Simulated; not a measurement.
# Simulated STM of Pd(110)-(1x2)-In surface alloy, part 3 of 3

Wanted: filled- and empty-state images of Pd(110)-(1x2)-In surface alloy.

Plane-wave DFT, PBE, built-in PAW (the session's first sound run).

So far, work function, upper face (eV): step 2 (relaxation, PBE) 4.35; step 3 (band densities for the images, PBE) 4.35; step 4 (another functional: hamiltonian.xc = "lda") 4.70.

## 5. Another functional: hamiltonian.xc = "rpbe"

This step: plane-wave DFT, RPBE, built-in PAW; Tersoff-Hamann images, but for the change named below.

The geometry is kept and the functional is RPBE; other changes against the main runs: but for the change named below files.

input.yaml

```yaml
crystal:
  lattice:
    - [7.78, 0.0, 0.0]
    - [0.0, 2.7506453788, 0.0]
    - [0.0, 0.0, 22.8492907576]
  atoms:
    - { symbol: Pd, position: [0.0, 0.0, 0.3720027939] }
    - { symbol: Pd, position: [0.5, 0.0, 0.3720027939] }
    - { symbol: Pd, position: [0.25, 0.5, 0.4321938389] }
    - { symbol: Pd, position: [0.75, 0.5, 0.4321938389] }
    - { symbol: Pd, position: [0.0, 0.0, 0.4937555686] }
    - { symbol: Pd, position: [0.5, 0.0, 0.4946250459] }
    - { symbol: Pd, position: [0.2522474408, 0.5, 0.559512096] }
    - { symbol: Pd, position: [0.7477525592, 0.5, 0.559512096] }
    - { symbol: Pd, position: [0.0, 0.0, 0.615518407] }
    - { symbol: In, position: [0.5, 0.0, 0.6219694092] }
kpoints:
  mp_grid: { grid: [8, 22, 1] }
hamiltonian:
  xc: rpbe
scf:
  occupations: { method: fermi_dirac, width: 0.05 }
  convergence: { dr2_threshold: 1.0e-09 }
  n_extra_bands: 22
efield:
  axis: 3
  dipole_correction: true
  ramp_position: 0.97
  ramp_width: 0.06
output:
  band_densities: [{ e_range: [-0.7, 0] }, { e_range: [0, 0.7] }]
  write_potential: true
  write_density: true
  volumetric_format: npy
```

The run is started by

```bash
dft run input.yaml --threads 4 --pin off --max-ram 6144MiB --backend cpu --events-out ev --progress --plain --runs-dir out
```

Numbers of over 12 decimals in the logs are rounded to 6 here.

The log of the run:

```text
[...]
Crystal: 10 atoms, lattice volume = 488.975 Å³
Basis set: ecut = 420 eV, 9575 PW (Γ)
Bands: 110, of which v1, the nominal top of the filled ones, is band 88 counted from 1 (87 counted from 0)
Symmetry: 4 space group operations
[...]
k-points: 60 of 176
[...]
SCF iter   1: F=—  HF=-68429.205903 eV  |F-HF|=—  |Δ(HF+E_count)|=         —  Δρ=9.10e-3  dr2=2.42e0  ethr=1.77e-3  p=0.086 e·Å  D=3.20e-2 V/Å  ΔV_dip=-0.73 eV  dr2_dipole=6.58e-1  V_vac-E_F(+/−)=3.99/4.72 eV  ⟨swp⟩=8.3  Hψ=29792  notcnv=0  defer=292
[...]
SCF iter  14: F=-68429.148522 eV  HF=-68429.148522 eV  |F-HF|=4.95e-10  |Δ(HF+E_count)|=   1.11e-9  Δρ=2.27e-7  dr2=4.34e-10  ethr=1.00e-12  p=0.060 e·Å  D=2.23e-2 V/Å  ΔV_dip=-0.51 eV  dr2_dipole=1.44e-11  V_vac-E_F(+/−)=4.19/4.70 eV  ⟨swp⟩=15.9  Hψ=26375  notcnv=0
SCF 1 converged in 14 iterations: F = -68429.148522 eV  dr2 = 4.34e-10
[...]
SCF converged after 14 iterations
Free energy (F): -68429.148522 eV
[...]
Internal energy: -68428.983241 eV  (E = F + TS)
E sigma→0 (E₀):  -68429.065882 eV
Entropy (-TS):   -0.165280 eV (-16.528 meV/atom)
Fermi energy:    2.921523 eV
Dipole field:    D = 0.022290 V/Å  (p = 0.060233 e·Å, saw-weighted, corrected)
Work function:   Φ+ = 4.1863 eV   Φ− = 4.6957 eV
[...]
--- Band table (eV; the first three rows and the last of 60) ---
  k-point 0: bands = [... 84 lower, 2.5452, 2.6430, 2.7853, 2.8375, 2.8860, 2.8997, 3.0341, 3.0690, ... 18 higher]
  k-point 1: bands = [... 84 lower, 2.5414, 2.5810, 2.7000, 2.7992, 2.8143, 2.8440, 3.0353, 3.1839, ... 18 higher]
  k-point 2: bands = [... 84 lower, 2.4771, 2.5250, 2.5333, 2.6307, 2.8593, 2.8734, 2.9912, 3.4997, ... 18 higher]
  k-point 59: bands = [... 84 lower, 3.0410, 3.0661, 3.5279, 3.6347, 5.2998, 5.4442, 5.8159, 5.9468, ... 18 higher]
--- Band densities, each state counted as filled ---
  window                                       electrons  max residual (eV)  cut levels
  e_range: [-0.7, 0]                           15.840909             3.3e-6           0
  e_range: [0, 0.7]                             4.795455             4.5e-4           0
```

It took 1.8 min on 4 threads of AMD EPYC 7B13 (Zen 3), shared host; peak memory 3.6 GiB.

Numbers from this step:

```
energy at zero smearing        : -68429.0659 eV
work function, upper face      : 4.186 eV
work function, lower face      : 4.696 eV
dipole along the normal        : 0.06023 e·Å
decay constant at -0.7 V       : 1.119 Å⁻¹
decay constant at +0.7 V       : 1.056 Å⁻¹
step between the vacuum levels : -0.5093 eV
```

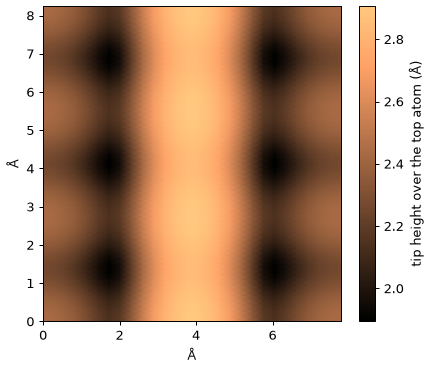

Tip height over the top atom over a1 and a2. Constant current at the density 7.185e-04 e/Å^3, sample bias -0.7 V. The cell is repeated, with its origin at the lower left corner.

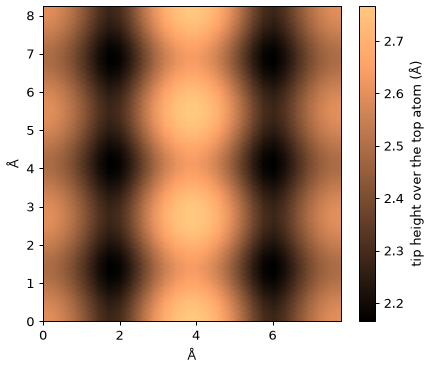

Tip height over the top atom over a1 and a2. Constant current at the density 7.541e-04 e/Å^3, sample bias +0.7 V. The cell is repeated, with its origin at the lower left corner.

The work function comes to 4.19 eV, -0.16 eV from the first level.

## 6. A changed input

This step: plane-wave DFT, PBE, built-in PAW; Tersoff-Hamann images.

A run with a changed input: it repeats the earlier run that gave the images with kpoints.mp_grid.grid from [8, 22, 1] to [2, 6, 1]; its output block differs too.

input.yaml: that of step 5 with these lines changed.

```diff
@@ -17,5 +17,5 @@
 kpoints:
-  mp_grid: { grid: [8, 22, 1] }
+  mp_grid: { grid: [2, 6, 1] }
 hamiltonian:
-  xc: rpbe
+  xc: pbe
 scf:
```

The log of the run:

```text
[...]
Crystal: 10 atoms, lattice volume = 488.975 Å³
Basis set: ecut = 420 eV, 9575 PW (Γ)
Bands: 110, of which v1, the nominal top of the filled ones, is band 88 counted from 1 (87 counted from 0)
Symmetry: 4 space group operations
[...]
k-points: 8 of 12
[...]
SCF iter   1: F=—  HF=-68350.799032 eV  |F-HF|=—  |Δ(HF+E_count)|=         —  Δρ=8.31e-3  dr2=2.05e0  ethr=1.77e-3  p=0.086 e·Å  D=3.20e-2 V/Å  ΔV_dip=-0.73 eV  dr2_dipole=5.32e-1  V_vac-E_F(+/−)=4.01/4.74 eV  ⟨swp⟩=8.2  Hψ=4043  notcnv=0  defer=29
[...]
SCF iter  14: F=-68350.753339 eV  HF=-68350.753339 eV  |F-HF|=1.06e-9  |Δ(HF+E_count)|=   4.95e-9  Δρ=2.03e-7  dr2=4.40e-10  ethr=1.00e-12  p=0.067 e·Å  D=2.48e-2 V/Å  ΔV_dip=-0.57 eV  dr2_dipole=1.69e-11  V_vac-E_F(+/−)=4.24/4.80 eV  ⟨swp⟩=15.5  Hψ=3728  notcnv=0
SCF 1 converged in 14 iterations: F = -68350.753339 eV  dr2 = 4.40e-10
[...]
SCF converged after 14 iterations
Free energy (F): -68350.753339 eV
[...]
Internal energy: -68350.617633 eV  (E = F + TS)
E sigma→0 (E₀):  -68350.685486 eV
Entropy (-TS):   -0.135706 eV (-13.571 meV/atom)
Fermi energy:    2.841769 eV
Dipole field:    D = 0.024782 V/Å  (p = 0.066967 e·Å, saw-weighted, corrected)
Work function:   Φ+ = 4.2351 eV   Φ− = 4.8014 eV
[...]
--- Band table (eV; the first three rows and the last of 8) ---
  k-point 0: bands = [... 84 lower, 2.4577, 2.5308, 2.6878, 2.7431, 2.7832, 2.7918, 2.9286, 2.9362, ... 18 higher]
  k-point 1: bands = [... 84 lower, 2.2564, 2.4329, 2.5247, 2.5377, 2.7538, 2.9891, 3.1028, 3.8835, ... 18 higher]
  k-point 2: bands = [... 84 lower, 2.5558, 2.6860, 2.7644, 2.9227, 3.1124, 3.9159, 4.0158, 5.2242, ... 18 higher]
  k-point 7: bands = [... 84 lower, 2.9473, 2.9795, 3.3565, 3.4872, 5.1776, 5.3238, 5.6747, 5.7892, ... 18 higher]
--- Band densities, each state counted as filled ---
  window                                       electrons  max residual (eV)  cut levels
  e_range: [-0.7, 0]                           14.500000             3.5e-6           0
  e_range: [0, 0.7]                             5.166667             3.0e-4           0
```

Wall time 14 s (4 threads); peak memory 1.5 GiB; 51 s of CPU time.

| quantity | this run | earlier run | difference |
| --- | --- | --- | --- |
| work function, upper face (eV) | 4.235 | 4.346 | -0.11 |
| work function, lower face (eV) | 4.801 | 4.882 | -0.081 |
| dipole along the normal (e·Å) | 0.06697 | 0.06340 | 0.0036 |
| decay constant at -0.7 V (Å⁻¹) | 1.125 | 1.150 | -0.025 |
| corrugation at -0.7 V, setpoint from 2.5 Å (Å) | 0.8610 | 0.9643 | -0.10 |
| decay constant at +0.7 V (Å⁻¹) | 1.111 | 1.090 | 0.021 |
| corrugation at +0.7 V, setpoint from 2.5 Å (Å) | 1.034 | 0.5770 | 0.46 |

What moves beyond 0.01 in its unit (for the dipole 0.5 % and 5e-5 e·Å, for corrugations under 0.1 Å a tenth of their size): corrugation at +0.7 V, setpoint from 2.5 Å (+0.457 Å), dipole along the normal (+0.00357 e·Å), work function, upper face (-0.111 eV), corrugation at -0.7 V, setpoint from 2.5 Å (-0.103 Å) and work function, lower face (-0.0809 eV), among others.

The change shows in the results, which are not taken further.

## 7. A changed input

Another changed input: it repeats the earlier run that gave the images with basis.ecutwfc to 40.4 Ry, scf.occupations.method from fermi_dirac to cold and scf.occupations.width from 0.05 to 0.3; its output block differs too.

input.yaml: that of step 6 with these lines changed.

```diff
@@ -17,3 +17,3 @@
 kpoints:
-  mp_grid: { grid: [2, 6, 1] }
+  mp_grid: { grid: [8, 22, 1] }
 hamiltonian:
@@ -21,3 +21,3 @@
 scf:
-  occupations: { method: fermi_dirac, width: 0.05 }
+  occupations: { method: cold, width: 0.3 }
   convergence: { dr2_threshold: 1.0e-09 }
@@ -34 +34,3 @@
   volumetric_format: npy
+basis:
+  ecutwfc: "40.4 Ry"
```

The log of the run:

```text
[...]
Crystal: 10 atoms, lattice volume = 488.975 Å³
Basis set: ecut = 549.670002 eV, 14321 PW (Γ)
Bands: 110, of which v1, the nominal top of the filled ones, is band 88 counted from 1 (87 counted from 0)
Symmetry: 4 space group operations
[...]
k-points: 60 of 176
[...]
SCF iter   1: F=—  HF=-68350.727765 eV  |F-HF|=—  |Δ(HF+E_count)|=         —  Δρ=9.91e-3  dr2=3.24e0  ethr=1.77e-3  p=0.086 e·Å  D=3.20e-2 V/Å  ΔV_dip=-0.73 eV  dr2_dipole=8.58e-1  V_vac-E_F(+/−)=4.03/4.76 eV  ⟨swp⟩=9.1  Hψ=32054  notcnv=0
[...]
SCF iter  15: F=-68350.647609 eV  HF=-68350.647609 eV  |F-HF|=3.35e-10  |Δ(HF+E_count)|=   3.20e-9  S|Δr|=    0.00e0  Δρ=1.30e-7  dr2=2.37e-10  ethr=1.00e-12  p=0.063 e·Å  D=2.33e-2 V/Å  ΔV_dip=-0.53 eV  dr2_dipole=3.80e-12  V_vac-E_F(+/−)=4.35/4.88 eV  ⟨swp⟩=15.6  Hψ=24346  notcnv=0
SCF 1 converged in 15 iterations: F = -68350.647609 eV  dr2 = 2.37e-10
[...]
SCF converged after 15 iterations
Stability not checked: this state was not tested for a lower state beside it, because cold or Methfessel-Paxton smearing, or corrected tetrahedra, fill the levels in a way that the test cannot read (fill_not_monotonic; see scf.lower_state_search)
Free energy (F): -68350.647609 eV
[...]
Internal energy: -68350.764496 eV  (E = F + TS)
E sigma→0 (E₀):  -68350.686571 eV
Entropy (-TS):   0.116886 eV (11.689 meV/atom)
Fermi energy:    2.765415 eV
Step filling:    the computed levels leave a gap of 0.0010 eV = 0.0 smearing widths at the electron count; against every level under it full and every level over it empty, smearing changes F+E_penalty+E_count by +35.358 meV and its σ→0 estimate by -3.604 meV
Dipole field:    D = 0.023345 V/Å  (p = 0.063084 e·Å, saw-weighted, corrected)
Work function:   Φ+ = 4.3504 eV   Φ− = 4.8838 eV
[...]
--- Band table (eV; the first three rows and the last of 60) ---
  k-point 0: bands = [... 84 lower, 2.3860, 2.4868, 2.6313, 2.6781, 2.7177, 2.7246, 2.8673, 2.8904, ... 18 higher]
  k-point 1: bands = [... 84 lower, 2.3835, 2.4243, 2.5394, 2.6293, 2.6523, 2.6816, 2.8639, 3.0075, ... 18 higher]
  k-point 2: bands = [... 84 lower, 2.3205, 2.3621, 2.3669, 2.4740, 2.6919, 2.7075, 2.8248, 3.3202, ... 18 higher]
  k-point 59: bands = [... 84 lower, 2.8804, 2.9011, 3.3477, 3.4815, 5.1196, 5.2544, 5.6233, 5.7575, ... 18 higher]
--- Band densities, each state counted as filled ---
  window                                       electrons  max residual (eV)  cut levels
  e_range: [-0.7, 0]                           16.011364             6.4e-6           1
  e_range: [0, 0.7]                             4.545455             3.6e-5           1
```

Run time: 2.8 min. Hardware: 4 threads; peak memory 5.2 GiB; 11 min of CPU time.

| quantity | this run | earlier run | difference |
| --- | --- | --- | --- |
| work function, upper face (eV) | 4.350 | 4.346 | 0.0042 |
| work function, lower face (eV) | 4.884 | 4.882 | 0.0016 |
| dipole along the normal (e·Å) | 0.06308 | 0.06340 | -3.1e-4 |
| decay constant at -0.7 V (Å⁻¹) | 1.150 | 1.150 | -9.2e-5 |
| corrugation at -0.7 V, setpoint from 2.5 Å (Å) | 0.9643 | 0.9643 | 6.5e-5 |
| decay constant at +0.7 V (Å⁻¹) | 1.091 | 1.090 | 8.3e-4 |
| corrugation at +0.7 V, setpoint from 2.5 Å (Å) | 0.5738 | 0.5770 | -0.0032 |

Nothing in the table moves by 0.01 in its unit (for the dipole 0.5 % and 5e-5 e·Å). The run took 15 SCF cycles against 14.

The change did no harm here.

## 8. Outcome

| Quantity | Value |
| --- | --- |
| work function | 4.35 eV |
| filled states, sample bias -0.2 V, setpoint the mean density at 2.5 Å | corrugation 1.1 Å, highest over In |
| filled states, sample bias -0.2 V, setpoint the mean density at 4 Å | corrugation 0.55 Å, highest over In |
| filled states, sample bias -0.7 V, setpoint the mean density at 2.5 Å | corrugation 0.96 Å, highest over In |
| filled states, sample bias -0.7 V, setpoint the mean density at 4 Å | corrugation 0.58 Å, highest over In |
| filled states, sample bias -1.5 V, setpoint the mean density at 2.5 Å | corrugation 0.79 Å, highest over In |
| filled states, sample bias -1.5 V, setpoint the mean density at 4 Å | corrugation 0.44 Å, highest over In |
| empty states, sample bias +0.2 V, setpoint the mean density at 2.5 Å | corrugation 0.90 Å, highest over In |
| empty states, sample bias +0.2 V, setpoint the mean density at 4 Å | corrugation 0.53 Å, highest over In |
| empty states, sample bias +0.7 V, setpoint the mean density at 2.5 Å | corrugation 0.58 Å, highest over In |
| empty states, sample bias +0.7 V, setpoint the mean density at 4 Å | corrugation 0.15 Å, highest over In |
| empty states, sample bias +1.5 V, setpoint the mean density at 2.5 Å | corrugation 0.88 Å, highest over In |
| empty states, sample bias +1.5 V, setpoint the mean density at 4 Å | corrugation 0.51 Å, highest over In |

**Reading.** The bright spots lie over In in the filled states and over In in the empty states, with corrugations from 0.15 to 1.1 Å. Between 3 and 5 Å the density falls as exp(−2κz) with κ from 1.02 to 1.18 Å⁻¹, so the current drops by a factor of 7.6 to 11 per ångström. The Tersoff-Hamann model takes an s-wave tip and leaves out forces between tip and sample. Images nearer than 3 Å are at the edge of what it can describe. The in-plane cell was held at the value typed in, not relaxed. Spin-orbit coupling is left out, which matters for the bands of elements this heavy.

[Logs are printed without paths, hosts, clocks, repeated set-up lines and the standing remarks that a program may print on its own settings, such as how far it seeks lower states.]

[Hosts, paths, dates, database ids (printed as entryN), source tags and the programs' standing remarks are cut or masked in the printed files.]
